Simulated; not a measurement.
# MgO: does the functional matter for S of holes?

MgO (space group Fm3̄m, No. 225), a = 4.208 Å. The same cell, computed in the unnamed code with r²SCAN and PBEsol; rigid bands, constant relaxation time.

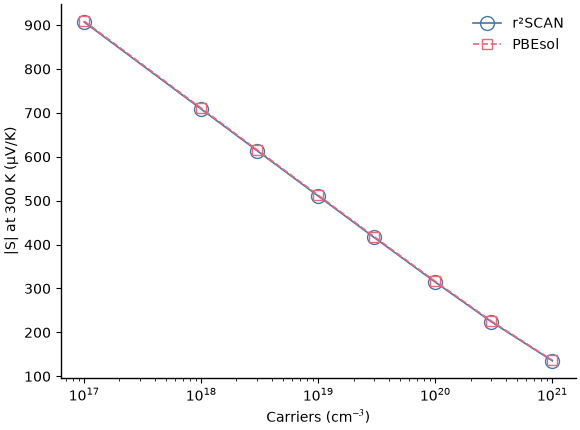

| functional | gap (eV) | |S| at 10²⁰ cm⁻³ (µV/K) |
| --- | --- | --- |
| r²SCAN | 5.68 | 314 |
| PBEsol | 4.67 | 316 |

The gap ranges from 4.67 to 5.68 eV, but |S| of holes at 10²⁰ cm⁻³ differs by only 2 µV/K: with one kind of carrier S depends on the shape of its own band edge, not on the gap. A crystal with so wide a gap can hardly be doped like this; the curves show what its bands alone would give.

Measured cost of this study's runs, whether or not they are used above (unnamed code, MgO, 2 atoms, k-mesh 8×8×8, cutoff 600 eV), all on 4 threads of Intel Xeon at 2.50GHz (Skylake/Cascade Lake), shared host:

| run | level | dense mesh | runs | wall time |
| --- | --- | --- | --- | --- |
| SCF | r2SCAN | – | 1 | 1.7 s |
| cell relaxation | r2SCAN | – | 2 | 3 to 5 s each |
| SCF, dense-mesh levels and bands, from a saved state | r2SCAN | 18×18×18 | 1 | 3.8 s |
| SCF and states at listed k-points, from a saved state | r2SCAN | – | 1 | 2.6 s |
| SCF | PBEsol | – | 1 | 1.2 s |
| SCF, dense-mesh levels and bands, from a saved state | PBEsol | 18×18×18 | 1 | 3 s |
| SCF and states at listed k-points, from a saved state | PBEsol | – | 1 | 2.2 s |

Each time is that of one step. Some steps read the files of earlier runs, which need not all be listed here.
